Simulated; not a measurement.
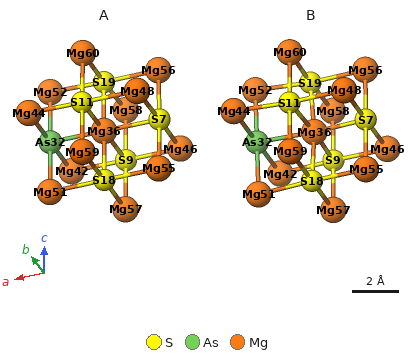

Two geometries of a defect cell of composition S₃₁AsMg₃₂ (cell charge +1), drawn at one scale. One is the start of a relaxation, the other its converged end. A ball-and-stick model of the atoms within 4.2 Å of the atom that moves most (axes of the cell of the calculation (origin shifted)), seen from a free direction.

These are results of DFT, PBEsol, PAW, plane waves, not measurements. Settings: plane-wave cutoff 420 eV; k-point mesh 1 × 1 × 1; mesh shifted by (0.25, 0.25, 0.25); collinear spin; atoms relaxed in a fixed cell; force threshold 0.03 eV/Å; at most 80 steps.

Which of the two is the end point?

Answer. Structure B is the relaxed one. Mg36 moves most: 0.15 Å along [−3 −2 −1]. Largest moves by element: Mg 0.15 Å, S 0.08 Å, As 0.02 Å. The lattice vectors keep their values. Among the contacts that change: S7–Mg36 2.631 → 2.473 Å, As32–Mg36 2.572 → 2.713 Å, As32–Mg42 2.580 → 2.709 Å, As32–Mg51 2.596 → 2.708 Å. Bond angles that change, for instance: S9–Mg36–S11 178.8° → 174.1°, S11–Mg36–As32 89.9° → 85.3°, S7–Mg36–S9 89.1° → 93.3°. Over 3 geometry steps the energy falls by 0.548 eV per cell of the calculation. The largest force component goes from 0.9 to 0.027 eV/Å.

Limits of the set-up: the cell is charged, on a uniform background, and energies carry no finite-size correction.

Cost: the PBEsol relaxation behind this (64 atoms in its input) took 6.8 s of wall time on one NVIDIA GB300 GPU, with 8 threads of Arm Neoverse V2. Launch command: `dft run in.yaml --threads 8 --pin off --max-ram 118750MiB --runs-dir r --events-out ev --progress --plain --backend cuda --devices 0,`. The host was shared, and the program was a development build.
